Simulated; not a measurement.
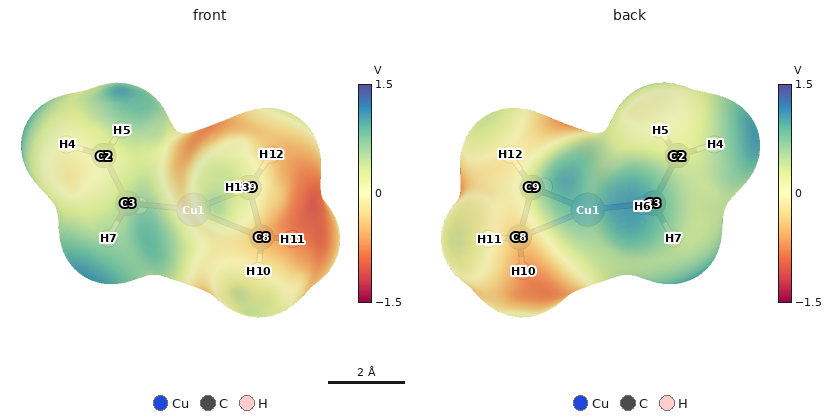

C₄H₈Cu (Cu(C2H4)2) (quartet). The molecular electrostatic potential painted on the density surface at 0.002 e/bohr³, seen from the front and from behind; the colour scale runs from red (negative) to blue (positive).

Geometry: B3LYP-D4/def2-SVP.

The calculation used UKS PBE0-D4/def2-TZVP.

```csv
atom,x (Å),y (Å),z (Å)
Cu,-0.0881,-0.3816,-0.1283
C,0.1789,0.7977,2.4109
C,0.0329,-0.5401,1.8241
H,0.2523,0.9302,3.4998
H,0.2257,1.7057,1.7989
H,-0.9107,-1.0750,2.0557
H,0.8954,-1.2249,1.9505
C,-0.1539,-0.7961,-2.1667
C,-0.0406,0.6634,-1.9147
H,0.7246,-1.3258,-2.5563
H,-1.1133,-1.1918,-2.5232
H,-0.9208,1.2896,-2.1096
H,0.9176,1.1487,-2.1410
```

Where is the surface potential most negative and most positive?

The most negative region (about −1.0 V) lies over C8 and C9, the most positive (about +1.1 V) over H4, H5, H6 and H7.

Cost: the PBE0-D4/def2-TZVP single point behind this (13 atoms in its input) took 10 s (wall time) on 4 threads of Arm Neoverse V1. The command was `dft run in.yaml --threads 4 --pin off --events-out ev --progress --plain --max-ram 8704MiB`. The host was shared, and the program was a development build.
